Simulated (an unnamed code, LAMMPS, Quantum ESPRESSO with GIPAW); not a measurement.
# What 29Si NMR sees in a model titanosilicate glass

The model is a titanosilicate glass of 42 atoms, Ti2Si5K14O21, relaxed by DFT.

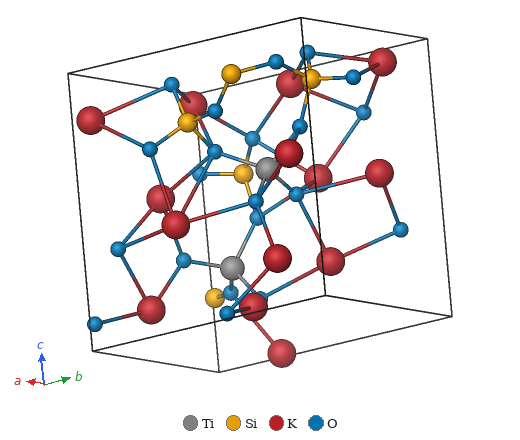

The relaxed model (titanium grey, silicon orange, potassium red, oxygen blue).

| atom | surroundings | further | mean bond (Å) | bridge angle (°) |
| --- | --- | --- | --- | --- |
| Si3 | Q2 | next 1 Si, 1 Ti | 1.660 | 148 |
| Si4 | Q2 | next 1 Si, 1 Ti | 1.664 | 140 |
| Si5 | Q2 | next 2 Si | 1.653 | 143 |
| Si6 | Q3 | next 2 Si, 1 Ti | 1.652 | 136 |
| Si7 | Q1 | next 1 Ti | 1.666 | 154 |

**Question.** What NMR parameters does DFT with PBE give for these sites (GIPAW shieldings, PAW field gradients)?

Shifts follow from reference lines fitted to measured solids with this functional and these files. 29Si: δ = (307.6 − σ) / 1.246, zero at TMS, fitted to 11 measured sites in Al2Si2O5(OH)4, Al2SiO5, BaSiO3, Li2Si2O5, LiAlSi2O6, Mg3Si4O10(OH)2, Na2Si2O5, SiO2 and SrLi2SiO4 and others, with a scatter of 1.4 ppm (standard error over the points kept). Those crystals were relaxed in atoms and cell by the unnamed code on the PAW set used for this model (soft_1). The σ that goes into the line is σ_iso plus the shape term of a spherical sample, 7.1 ppm here. The silicon line rests on four-coordinate oxides alone.

σ_iso holds no macroscopic shape term. These nuclei have spin ½ and no quadrupolar coupling.

| atom | σ_iso (ppm) | span (ppm) | δ_iso (ppm) |
| --- | --- | --- | --- |
| Si3 | 401.1 | 125.1 | -80.7 |
| Si4 | 398.8 | 146.6 | -78.8 |
| Si5 | 399.9 | 145.1 | -79.8 |
| Si6 | 406.1 | 89.5 | -84.8 |
| Si7 | 390.1 | 68.6 | -71.8 |

The mean 29Si shift falls with the number of bridging anions, by 5 to 8 ppm per bridge from Q1 to Q3, the order on which Qn assignments rest, though the sites also differ in their next neighbours, which move the shift too. A cell this small, quenched at 20 K/ps, samples local units but gives no reliable shares of them. With so few bridging anions this composition lies at or beyond the edge of glass formation, so the cell is a disordered model more than a glass that can be cast. The response used a single k-point, (¼, ¼, ¼). In tests on three oxide cells of about 25 atoms that left errors of 1 to 3.5 ppm on Si and Al, under 1 ppm on B, Li and H and 5 to 12 ppm on O (r.m.s., against a shifted 2×2×2 mesh); other nuclei were not tested. Spans missed by up to 10 ppm on Si and Al and by tens of ppm on O, so none are given for anions. The reference line of 29Si has a scatter of 1.4 ppm.

Measured cost of this study's runs, whether or not they are used above (PBE, K14Ti2Si5O21, 42 atoms), on shared hosts:

| program | run | k-mesh | cutoff | hardware | wall time |
| --- | --- | --- | --- | --- | --- |
| unnamed code | SCF and fields at the nuclei | 2×2×2 | 420 eV | 4 threads of Arm Neoverse V2 | 43 s |

Each time is that of one step. Some steps read the files of earlier runs, which need not all be listed here.

[Hosts, paths, dates, database ids (printed as entryN), source tags and the programs' standing remarks are cut or masked in the printed files.]

[Where a shifted k mesh is named, it is that of the shielding runs; field gradients and relaxations by the unnamed code can have run on the unshifted mesh.]

[This study's Quantum ESPRESSO runs used a patched development version (8.0dev).]
